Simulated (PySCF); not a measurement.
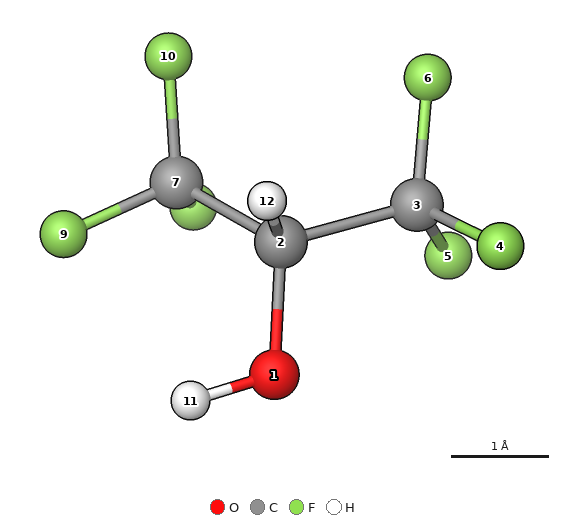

*The input geometry (ball-and-stick view, seen at a tilt; atoms are numbered from 1 in the order of the input).*

Bond lengths as drawn: C–C 1.53 Å, C–F 1.32 to 1.34 Å, C–H 1.11 Å, C–O 1.38 Å and H–O 0.96 Å.

**C3H2F6O: spin–spin coupling calculation**

The run: spin–spin coupling calculation of C3H2F6O ((CF3)2CHOH (HFIP)), SMILES OC(C(F)(F)F)C(F)(F)F. Method and program: B3LYP/pcSseg-1 H:pcJ-1 F:pcJ-1 indirect spin-spin coupling, non-relativistic, gas phase (PySCF 2.14.0).

The geometry comes from this level: PBE0-D3(BJ)/def2-SVP.

Input file
```
{"job": {"xc": "B3LYP", "basis": {"default": "pcSseg-1", "H": "pcJ-1", "F": "pcJ-1"}, "nuclei": ["H", "F", "P", "Si", "B"], "kind": "j"}, "charge": 0, "multiplicity": 1}
O      0.129360     0.908633    -1.368027
C      0.007395     0.470203    -0.061131
C     -0.891342    -0.764235    -0.087500
F     -2.115926    -0.415142    -0.469353
F     -0.442020    -1.686119    -0.925809
F     -0.974161    -1.303719     1.128491
C      1.383934     0.207724     0.553576
F      2.016556    -0.806669    -0.017406
F      2.129695     1.309604     0.371411
F      1.305231    -0.019154     1.858949
H      0.658433     1.714093    -1.372613
H     -0.491320     1.199592     0.606607
```

The first line tells a small driver script what to run in PySCF; the rest is the geometry in Å.

Machine: 1 CPU thread, shared host.

Launch command:
```bash
OMP_NUM_THREADS=1 python <driver script> task.json out
```

Output
```
coarse grid: 12104 points
cycle   1  E = -789.3798262465  dE =  1.882e+00  |g| = 1.410e+00  |ddm| = 2.942e+00
cycle   2  E = -788.8720025457  dE =  5.078e-01  |g| = 2.336e+00  |ddm| = 1.957e+00
cycle   3  E = -789.6949863039  dE = -8.230e-01  |g| = 9.538e-02  |ddm| = 1.310e+00
cycle   4  E = -789.6958937771  dE = -9.075e-04  |g| = 7.045e-02  |ddm| = 1.067e-01
cycle   5  E = -789.6967689902  dE = -8.752e-04  |g| = 1.375e-02  |ddm| = 4.503e-02
cycle   6  E = -789.6967918470  dE = -2.286e-05  |g| = 4.694e-03  |ddm| = 9.573e-03
cycle   7  E = -789.6967956787  dE = -3.832e-06  |g| = 4.638e-04  |ddm| = 3.440e-03
final grid: 125200 points
cycle   8  E = -789.7954306785  dE = -2.417e-04  |g| = 7.315e-03  |ddm| = 2.126e-02
cycle   9  E = -789.7954217559  dE =  8.923e-06  |g| = 1.062e-02  |ddm| = 8.861e-03
cycle  10  E = -789.7954377975  dE = -1.604e-05  |g| = 4.222e-04  |ddm| = 5.324e-03
cycle  11  E = -789.7954378135  dE = -1.601e-08  |g| = 2.843e-04  |ddm| = 4.354e-04
cycle  12  E = -789.7954378280  dE = -1.447e-08  |g| = 5.691e-05  |ddm| = 2.187e-04
cycle  13  E = -789.7954378285  dE = -4.725e-10  |g| = 1.353e-05  |ddm| = 3.574e-05
```

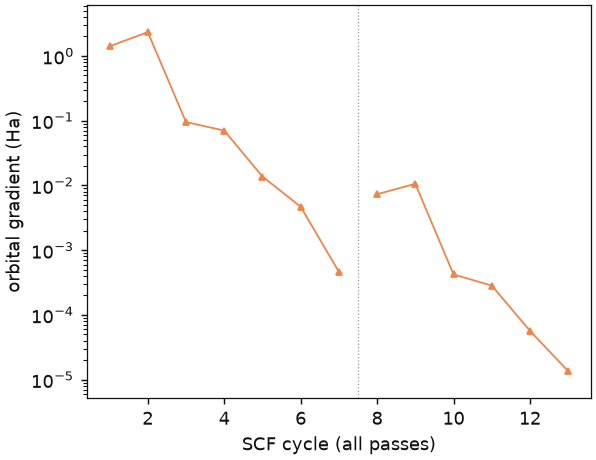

*Convergence of the self-consistent field: orbital gradient against the SCF cycle. The dotted line marks the change from a coarse to the final integration grid.*

The first 7 cycles use a coarse grid, the final grid takes over at cycle 8, and the field converges after 13 cycles in all.

```
converged SCF energy = -789.7954378285

Indirect spin-spin couplings (Hz)
  i      j    bonds     total        FC       PSO       DSO        SD
  3 F    4 F    2     49.800    39.113   -37.126    -0.135    47.949
  3 F    5 F    2     77.190    35.727   -11.157    -0.147    52.766
  3 F    7 F    4      2.421     3.640     0.175    -1.148    -0.247
  3 F    8 F    4     11.231     7.336     0.010    -1.109     4.995
  3 F    9 F    4      1.296     2.683    -0.269    -0.933    -0.186
  3 F   10 H    4     -1.163    -0.771     1.517    -1.764    -0.145
  3 F   11 H    3      3.432     3.101     0.103     0.816    -0.587
  4 F    5 F    2     56.042    30.206   -23.657    -0.026    49.519
  4 F    7 F    4     20.441    21.564    -3.798     1.307     1.368
  4 F    8 F    4      2.186     4.299    -0.718    -0.990    -0.406
  4 F    9 F    4      3.059    -0.382     3.360    -0.559     0.641
  4 F   10 H    4     -1.145    -0.778     1.746    -1.939    -0.175
  4 F   11 H    3     13.885    14.070     1.535    -1.834     0.114
  5 F    7 F    4      1.043    -0.468     2.888     0.190    -1.567
  5 F    8 F    4      1.205     1.406     1.091    -1.083    -0.209
  5 F    9 F    4     27.964    33.888    -9.746     1.311     2.511
  5 F   10 H    4      5.015     5.229     1.592    -1.959     0.153
  5 F   11 H    3     -1.256    -1.536     0.136     0.684    -0.540
  7 F    8 F    2     64.918    40.695   -26.999    -0.064    51.286
  7 F    9 F    2     43.360    29.687   -33.341    -0.067    47.082
  7 F   10 H    4      0.256     0.193     0.834    -0.532    -0.239
  7 F   11 H    3     19.656    19.941     1.467    -1.797     0.046
  8 F    9 F    2     81.601    40.926   -10.891    -0.127    51.692
  8 F   10 H    4     -2.476    -2.104    -2.370     2.476    -0.477
  8 F   11 H    3      0.425    -0.322     0.759     0.421    -0.433
  9 F   10 H    4     -1.384    -0.301     0.515    -1.335    -0.263
  9 F   11 H    3      0.123     0.069    -0.293     1.038    -0.690
 10 H   11 H    3      1.934     1.985    -0.003    -0.048         -
```

Summary

- outcome: converged
- total energy: −789.795438 hartree
- HOMO: −9.12 eV
- LUMO: 0.36 eV
- dipole moment: 2.50 D
- wall time: 64 s
- peak memory: 1.1 GiB

Hardware used: one thread of Intel Xeon 6975P-C. The machine was shared with other jobs.
